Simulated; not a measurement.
CH7BO2: several calculations on one system

### Relaxation

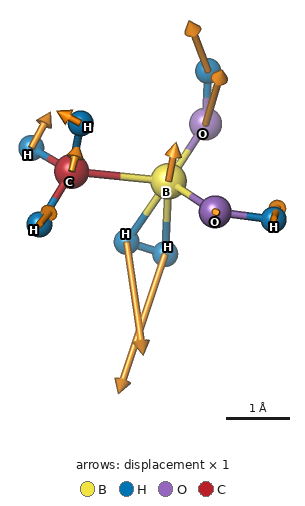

A relaxation of CH7BO2 (started from a transition state, displaced along its imaginary mode). The starting structure is drawn; orange arrows show the displacements, at their true length. The two geometries are superimposed by the best rigid fit.

A ball-and-stick model, seen at a tilt.

Level of theory: RKS PBE0-D4/def2-TZVP.

The input:
```yaml
crystal:
  periodic: [false, false, false]
  atoms:
    - {symbol: B, position_ang: [0.320354, 0.124509, -0.203107]}
    - {symbol: H, position_ang: [0.845752, -1.214489, -0.650417]}
    - {symbol: O, position_ang: [0.134798, 0.660190, -1.519085]}
    - {symbol: O, position_ang: [1.347518, 0.624708, 0.628443]}
    - {symbol: H, position_ang: [0.269769, -1.243755, -0.257800]}
    - {symbol: C, position_ang: [-0.965394, -0.330297, 0.638617]}
    - {symbol: H, position_ang: [-0.276937, 1.521647, -1.406386]}
    - {symbol: H, position_ang: [2.150566, 0.915471, 0.198925]}
    - {symbol: H, position_ang: [-1.805936, -0.735225, 0.054323]}
    - {symbol: H, position_ang: [-1.206775, 0.663717, 1.002446]}
    - {symbol: H, position_ang: [-0.813615, -0.986376, 1.513942]}
basis:
  gaussian: {orbitals: def2-TZVP}
hamiltonian: {xc: pbe0, dispersion: d4}
relax: {f_tol: 0.005, max_steps: 200}
```

Launched with:
```bash
dft run in.yaml --threads 4 --pin off --events-out ev --progress --plain --max-ram 9574MiB
```

Describe the change and its energy.

Answer. After 72 accepted moves (87 points after the start) the energy has fallen by 43.6 kcal/mol. The largest force component goes from 3.3 to 0.0046 eV/Å. The line search rejected the trial steps at points 13, 16, 18, 24, 36, 47, 53, 54 and more of the run, counted from 0. The forces were under the threshold at step 70 (counted from 0), but the run went on from there. The atom that moves furthest after the best rigid fit is H2 (2.44 Å). Largest moves by element: H 2.44 Å, O 1.44 Å, B 0.67 Å, C 0.49 Å. Some distances before and after: B1–H2 1.506 → 4.213 Å, B1–H5 1.370 → 3.521 Å, B1–O3 1.433 → 1.372 Å, B1–O4 1.413 → 1.363 Å. Bonds break, among them: B1–H5 (1.37 → 3.52 Å). Bond angles that change, for instance: B1–C6–H10 95.4° → 111.4°, O4–B1–C6 112.0° → 119.8°, B1–O3–H7 106.4° → 113.5°.

### Relaxation

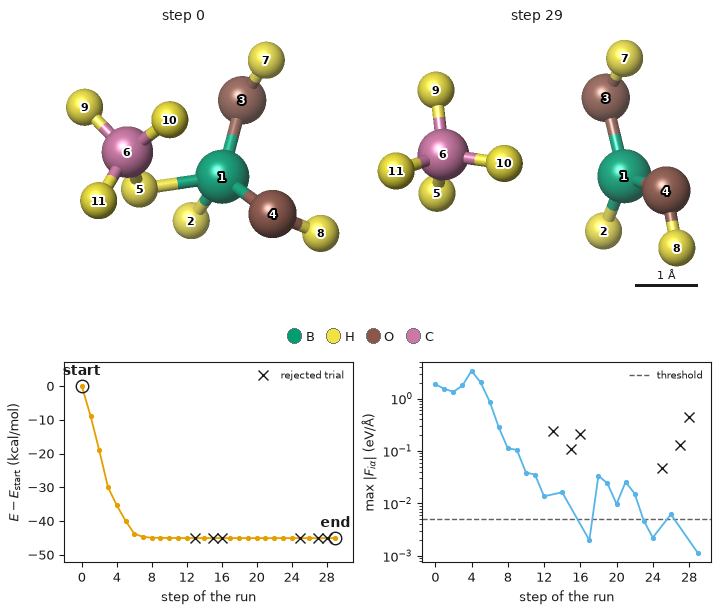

First and last geometry of a relaxation of CH7BO2 (started from a transition state, displaced along its imaginary mode), with the history of the run. The picture is a ball-and-stick view, seen at a tilt.

Theory: RKS PBE0-D4/def2-TZVP. Set-up: force threshold 0.005 eV/Å; at most 200 steps.

**What do the curves and the structures tell?**

It converged. The atom that moves furthest after the best rigid fit is H11 (1.14 Å). By element the largest moves are H 1.14 Å, B 0.97 Å, O 0.87 Å, C 0.70 Å. Some distances before and after: B1–H5 1.376 → 3.263 Å, B1–C6 1.951 → 3.591 Å, B1–O4 1.435 → 1.364 Å, B1–O3 1.413 → 1.353 Å. Bonds break, among them: B1–H5 (1.38 → 3.26 Å). Bond angles that change, for instance: H5–C6–H10 131.2° → 109.5°, H5–C6–H11 96.8° → 109.5°, H5–C6–H9 100.2° → 109.1°. The energy falls by 45.0 kcal/mol in 23 accepted moves (29 points after the start). The largest force component goes from 1.9 to 0.0011 eV/Å. The line search rejected the trial steps at points 13, 15, 16, 25, 27, 28 of the run, counted from 0. The forces were under the threshold at step 17 (counted from 0), but the run went on from there.

### Reaction

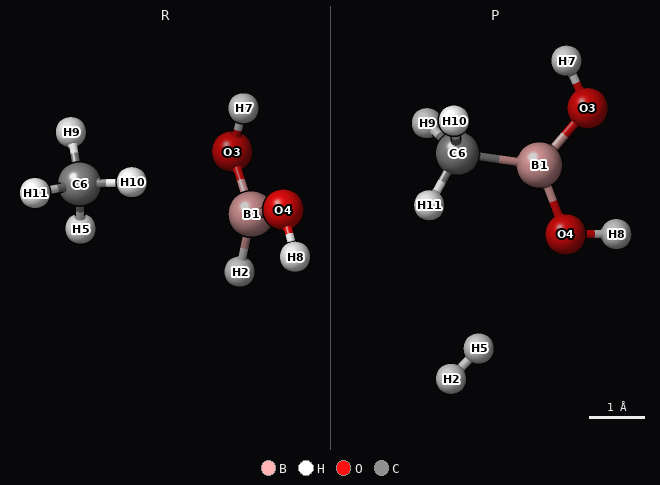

Reactant (R) and product (P) of one elementary step of CH7BO2. A ball-and-stick model, seen at a tilt.

Stationary points at PBE0-D4/def2-TZVP, single-point energies with CCSD(T)/CBS, RPA@PBE, BHLYP-D4, r2SCAN0-D4 (def2-TZVPP where no basis is named). The energies are electronic, without zero-point or thermal terms, and both ends are the relaxed geometries reached downhill from the saddle, with any fragments still in contact. CCSD(T)/CBS stands for a frozen-core estimate: MP2 correlation extrapolated from def2-TZVPP and def2-QZVPP, CCSD(T) minus MP2 from the smaller set.

R:
```xyz
11

B     1.2626    0.3867   -1.0265
H     1.8681   -0.6271   -1.2288
O     0.2427    0.7042   -1.8571
O     1.5714    1.2249    0.0044
H    -0.8023   -1.5863    0.5517
C    -1.4135   -0.8264    1.0385
H    -0.1851    1.5306   -1.6106
H     2.3082    0.9155    0.5333
H    -2.1660   -0.4701    0.3357
H    -0.7821    0.0060    1.3484
H    -1.9038   -1.2579    1.9109
```

P:
```xyz
11

B     0.0602    0.7259   -0.3310
H     1.6508   -2.9810    0.8850
O    -0.0324    1.9377   -0.9671
O     1.2926    0.1459   -0.2880
H     1.6229   -2.2835    0.6168
C    -1.1681    0.0004    0.3254
H    -0.9192    2.3013   -0.9681
H     1.9570    0.6844   -0.7285
H    -1.9181   -0.2548   -0.4307
H    -1.6686    0.6449    1.0552
H    -0.8771   -0.9209    0.8309
```

Predict the saddle point between them and the barrier.

Counted by bonded pieces, R holds BH₃O₂ + CH₄ and P holds CH₅BO₂ + H₂. From R over the saddle to P, bonds form: B1–C6 (3.59 → 1.78 → 1.57 Å), H2–H5 (3.35 → 1.06 → 0.75 Å). Bonds break: B1–H2 (1.20 → 1.34 → 4.21 Å), H5–C6 (1.09 → 1.44 → 3.62 Å). The saddle has one imaginary mode, 1268i cm⁻¹. The end R keeps a soft imaginary mode of 38i cm⁻¹, so it isn't quite a minimum. With CCSD(T)/CBS the barrier is 63.0 kcal/mol from R and 57.7 kcal/mol from P, and P lies 5.3 kcal/mol above R.

| level | barrier from R (kcal/mol) | barrier from P (kcal/mol) | P less R (kcal/mol) |
| --- | --- | --- | --- |
| CCSD(T)/CBS | 63.0 | 57.7 | 5.3 |
| RPA@PBE | 63.7 | 57.7 | 6.1 |
| BHLYP-D4 | 67.4 | 60.7 | 6.8 |
| r2SCAN0-D4 | 59.0 | 53.7 | 5.3 |

Against CCSD(T)/CBS, RPA@PBE comes closest on the barrier from R (+0.7 kcal/mol) and BHLYP-D4 misses most (+4.4 kcal/mol).

Saddle geometry:

```xyz
11

B     0.4648    0.0609   -0.3117
H     0.9191   -1.1446   -0.6899
O     0.1087    0.6645   -1.5330
O     1.3325    0.6521    0.6263
H     0.0450   -1.1310   -0.0942
C    -0.9649   -0.4078    0.6331
H    -0.2764    1.5320   -1.3899
H     2.1601    0.9110    0.2171
H    -1.8207   -0.7525    0.0532
H    -1.1366    0.6227    0.9532
H    -0.8317   -1.0071    1.5358
```

The saddle point in the same view, with dashed sticks for the bonds that form or break:

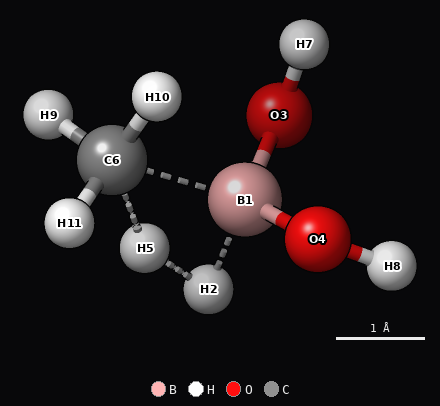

Limits of the set-up: the start holds two separate molecules, 3.0 Å apart at their closest, whose relative position is a soft coordinate.

Cost: 14 of the runs behind this (inputs of 11 atoms) took 1.5 s to 2.4 min of wall time each (median 3.1 s), on 4 threads of Arm Neoverse V1. For example: BHLYP-D4/def2-TZVPP (3 runs), 1.5 to 1.6 s each; r2SCAN0-D4/def2-TZVPP (3 runs), 2.5 to 2.9 s each; PBE0-D4/def2-TZVP vibrational analysis (3 runs), 73 to 79 s each; PBE0-D4/def2-TZVP (2 runs), 48 s to 2.4 min each. This isn't a like-for-like benchmark. The hosts were shared, and the program was a development build.
